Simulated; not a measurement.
# Phonon dispersion of PbO

PbO, cubic, space group Pm3̄m (No. 221); a = 3.124 Å. The plot shows phonons computed with LDA by density-functional perturbation theory on 4 × 4 × 4 wavevectors (a plane-wave cutoff of 420 eV and 12 × 12 × 12 k-points), at the computed lattice constants.

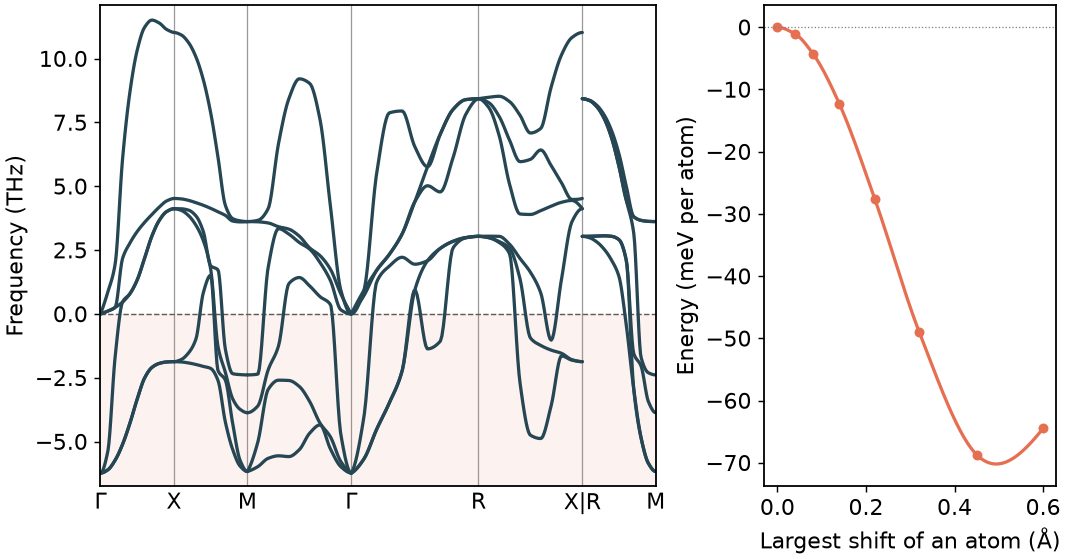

What lies below zero in the plot are imaginary frequencies. Four branches dip below zero; the softest mode has 6.23i THz, at Γ. A static lattice of this kind isn't a minimum of the energy with LDA: displacing the atoms along the softest mode lowers it. The right-hand panel shows the energy as the atoms are moved along this pattern in the fixed cell: it falls to −68.7 meV per atom at a shift of about 0.45 Å and then rises again, one side of a double well. Interpolated over the whole Brillouin zone, roughly 32 % of the modes are imaginary. The long-range electric field of polar modes is left out; with it some of the branches near Γ would rise.

This is a hypothetical crystal: its structure was drawn up for calculations, not measured.

Run time: 2.4 min on 4 threads of Arm Neoverse V2, shared host (DFPT phonons, LDA, PbO, 2 atoms, k-mesh 12×12×12, cutoff 420 eV, q-mesh 4×4×4).
